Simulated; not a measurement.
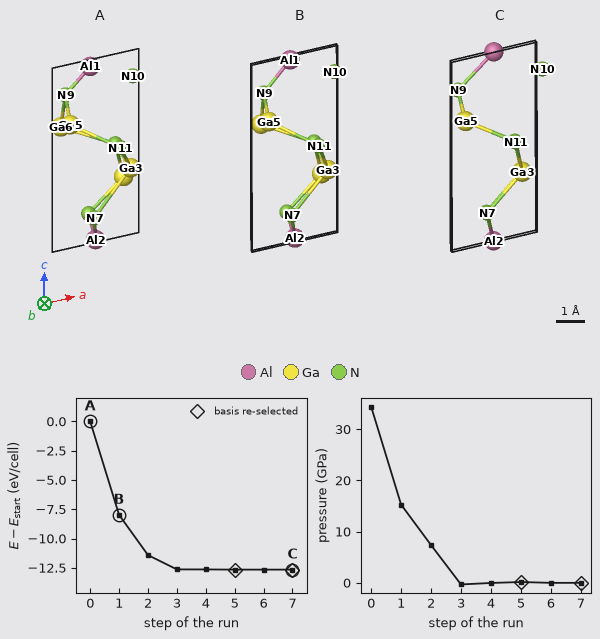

Frames of a relaxation of solid AlGa₂N₃ (a generated structure, set up in P1) (coarse preliminary run), marked on the history of the run. The picture is a ball-and-stick view of the cell of the calculation, reduced to other axes, seen along the b axis. Lengths and directions refer to the drawn axes.

Computed with DFT PBE, scalar-relativistic, plane waves, PAW. Settings: plane-wave cutoff 420 eV; k-point mesh 4 × 2 × 4; occupations gaussian; smearing width 0.1 eV; no spin polarisation; cell and atoms relaxed; force threshold 0.025 eV/Å; at most 60 steps.

Question: Describe the path.

Answer: The largest move relative to the cell is that of an N atom, 0.46 Å roughly along +a. By element the largest moves are N 0.46 Å, Ga 0.46 Å, Al 0.36 Å. The volume changes by +2.5 %, with a 3.237 → 3.190 Å (−1.5 %), b 6.302 → 6.379 Å (+1.2 %), c 6.855 → 7.083 Å (+3.3 %), α 77.9° → 77.0°, β 77.3° → 77.0°, γ 89.3° → 90.0°. Among the contacts that change: Al–N 1.377 → 1.911 Å, Al–N 2.316 → 1.911 Å, Al–N 1.539 → 1.911 Å, Al–N 2.279 → 1.911 Å. Bond angles that change, for instance: N–Ga–N 89.1° → 110.1°, N–Al–N 87.3° → 107.7°, Al–N–Ga 89.7° → 108.9°. The space group (tolerance 0.01 Å) goes from P1 (No. 1) to I-4m2 (No. 119). After 5 accepted moves (7 points after the start) the energy has fallen by 12.649 eV per cell of the calculation. Largest force component: 23 eV/Å at the start, 0.0032 eV/Å at the end. Pressure: 34.43 GPa at the start and 0.01 GPa at the end. At 2 points the geometry stayed and the basis and grid were re-selected for the new cell (energy shift of 15.2 meV per cell of the calculation at most each time). Energy changes below include the shifts from bases selected anew. From step 0 to 1: a Ga atom moves most (0.19 Å), volume +0.6 %, energy −7.977 eV per cell of the calculation. From step 1 to 7: an N atom moves most (0.33 Å), volume +1.8 %, energy −4.672 eV per cell of the calculation.

| step | E − E(0), meV/atom | largest force component, eV/Å | pressure, GPa | volume, Å³/atom | note |
| --- | --- | --- | --- | --- | --- |
| 0 | 0.00 | 22.9561 | 34.43 | 11.109 |  |
| 1 | -664.74 | 9.9780 | 15.30 | 11.177 |  |
| 2 | -950.70 | 4.6419 | 7.39 | 11.136 |  |
| 3 | -1052.53 | 0.1578 | -0.31 | 11.391 |  |
| 4 | -1052.79 | 0.0158 | -0.02 | 11.373 |  |
| 5 | -1054.06 | 0.0147 | 0.17 | 11.373 | same geometry, new basis |
| 6 | -1054.05 | 0.0031 | 0.00 | 11.384 |  |
| 7 | -1054.08 | 0.0032 | 0.01 | 11.384 | same geometry, new basis |

The PBE cell relaxation behind this (12 atoms in its input) took 1.7 min (wall time) on one thread of Intel Xeon Platinum 8488C (Sapphire Rapids), with a peak memory of 0.49 GiB. The command was `dft run input.yaml --threads 1 --pin off --max-ram 2560MiB --backend cpu --events-out ev --progress --plain --runs-dir out`. The host was shared, so the time is rough. The program was a development build.
